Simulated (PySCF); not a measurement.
# C2H8Ge2Si: NMR shielding calculation

System: C2H8Ge2Si, SMILES C#[C][GeH2][GeH2][SiH3].
Method: GIAO PBE0/pcSseg-1 NMR shielding, non-relativistic, gas phase (PySCF 2.14.0).

The geometry comes from this level: GFN2-xTB, MD frame at 425 fs, 400 K. It belongs to a series of runs on one base structure; here: MD frame at 425 fs, 400 K. Figures and captions count atoms from 1; the log counts them from 0 in places.

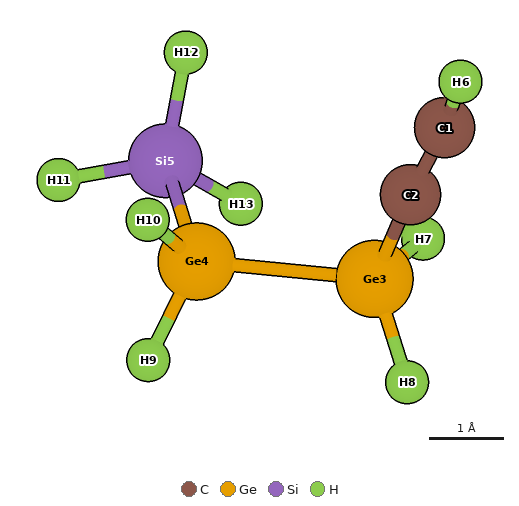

Fig. 1: The structure as given in the input (ball-and-stick view, seen at a tilt; atoms are numbered from 1 in the order of the input). Sticks mark near contacts. Bond lengths as drawn: C–C 1.19 Å, C–Ge 1.91 Å, C–H 1.07 Å, Ge–Ge 2.48 Å, Ge–H 1.49 to 1.59 Å, Ge–Si 2.44 Å and H–Si 1.47 to 1.52 Å.

Results in brief

```tsv
quantity	value
outcome	converged
total energy	−4523.225230 hartree
HOMO	−7.40 eV
LUMO	−0.61 eV
dipole moment	1.34 D
isotropic shielding, C	80.9 to 96.3 ppm
isotropic shielding, Ge	1590.2 to 1695.3 ppm
isotropic shielding, Si	456.2 ppm
isotropic shielding, H	26.2 to 29.1 ppm
hardware	1 CPU thread, shared host
wall time	60 s
peak memory	0.88 GiB
```

Notes

Spin–orbit coupling is left out, which matters for the heavy atoms.

Input
```
{"job": {"kind": "nmr", "xc": "PBE0", "basis": "pcSseg-1", "pop": false}, "charge": 0, "multiplicity": 1}
C      2.911200     0.176100     0.258600
C      1.977000    -0.565500     0.187600
Ge     0.347500    -1.380300    -0.380500
Ge    -1.482400    -0.881900     1.212600
Si    -3.005500     0.850700     0.417400
H      3.809800     0.614100     0.641000
H     -0.182400    -0.643500    -1.686100
H      0.602800    -2.843400    -0.611300
H     -2.073500    -2.159100     1.699800
H     -0.833600    -0.509700     2.518500
H     -3.996200     0.712100     1.497600
H     -2.327100     2.211700     0.470400
H     -3.209600     0.380800    -0.990000
```

The first line tells a small driver script what to run in PySCF; the rest is the geometry in Å.

Launched with:
```bash
OMP_NUM_THREADS=1 python <driver script> task.json out
```

Output
```
coarse grid: 51384 points
cycle   1  E = -4523.1254765793  dE = -1.195e+00  |g| = 1.205e+00  |ddm| = 3.531e+00
cycle   2  E = -4523.0955616882  dE =  2.991e-02  |g| = 1.173e+00  |ddm| = 1.279e+00
cycle   3  E = -4523.2229842461  dE = -1.274e-01  |g| = 1.152e-01  |ddm| = 7.928e-01
cycle   4  E = -4523.2249286393  dE = -1.944e-03  |g| = 3.155e-02  |ddm| = 1.318e-01
cycle   5  E = -4523.2251494784  dE = -2.208e-04  |g| = 1.666e-02  |ddm| = 3.704e-02
cycle   6  E = -4523.2252191472  dE = -6.967e-05  |g| = 2.344e-03  |ddm| = 1.364e-02
cycle   7  E = -4523.2252208182  dE = -1.671e-06  |g| = 7.866e-04  |ddm| = 3.409e-03
final grid: 103400 points
cycle   8  E = -4523.2252302799  dE = -7.173e-09  |g| = 9.380e-04  |ddm| = 1.735e-03
cycle   9  E = -4523.2252301941  dE =  8.573e-08  |g| = 1.218e-03  |ddm| = 1.304e-03
cycle  10  E = -4523.2252303562  dE = -1.621e-07  |g| = 2.298e-04  |ddm| = 7.902e-04
cycle  11  E = -4523.2252303694  dE = -1.313e-08  |g| = 1.661e-05  |ddm| = 1.528e-04
cycle  12  E = -4523.2252303694  dE = -8.185e-11  |g| = 3.105e-06  |ddm| = 2.145e-05
```

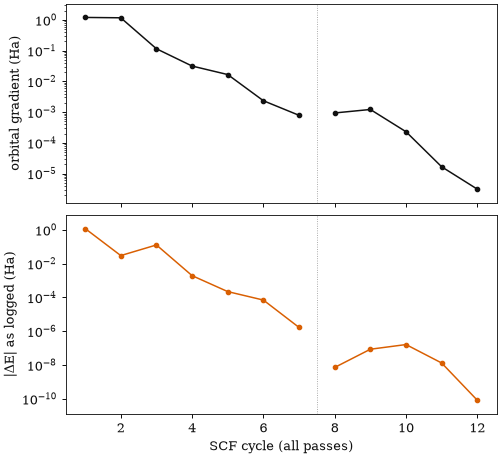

Fig. 2: Convergence of the self-consistent field: orbital gradient and size of the energy change against the SCF cycle. The dotted line marks the change from a coarse to the final integration grid. The first 7 cycles use a coarse grid, the final grid takes over at cycle 8, and the field converges after 12 cycles in all.

```
converged SCF energy = -4523.2252303694

GIAO shielding tensors (ppm)
atom      isotropic    diamagn.    paramagn.     s11        s22        s33       span
  0 C       80.865     261.355    -180.490     -8.378     -4.662    255.634    264.012
  1 C       96.294     270.361    -174.068     -4.505      3.073    290.314    294.819
  2 Ge    1590.155    2755.802   -1165.647   1531.519   1591.461   1647.485    115.965
  3 Ge    1695.344    2758.649   -1063.305   1634.031   1650.852   1801.149    167.118
  4 Si     456.161     879.080    -422.919    421.477    433.180    513.826     92.348
  5 H       29.096      31.368      -2.272     23.407     24.168     39.712     16.305
  6 H       26.188      28.613      -2.425     19.743     22.730     36.091     16.347
  7 H       27.265      28.359      -1.095     19.916     22.349     39.529     19.613
  8 H       28.494      30.497      -2.003     21.131     23.063     41.286     20.155
  9 H       28.401      31.107      -2.706     21.483     23.506     40.213     18.729
 10 H       27.043      27.331      -0.289     22.512     24.954     33.662     11.149
 11 H       27.148      27.965      -0.816     23.604     25.313     32.528      8.924
 12 H       27.031      27.513      -0.482     22.984     25.659     32.450      9.465
```

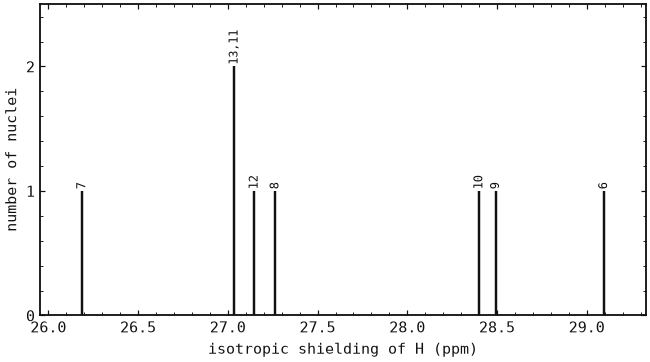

Fig. 3: Isotropic shieldings of the hydrogen nuclei in this fixed geometry, labelled by atom number; shielding grows to the right, so chemical shift grows to the left. The least shielded is H7 (26.2 ppm), the most shielded H6 (29.1 ppm).

Hardware: one thread of Intel Xeon at 2.5 GHz. The machine was shared with other jobs.
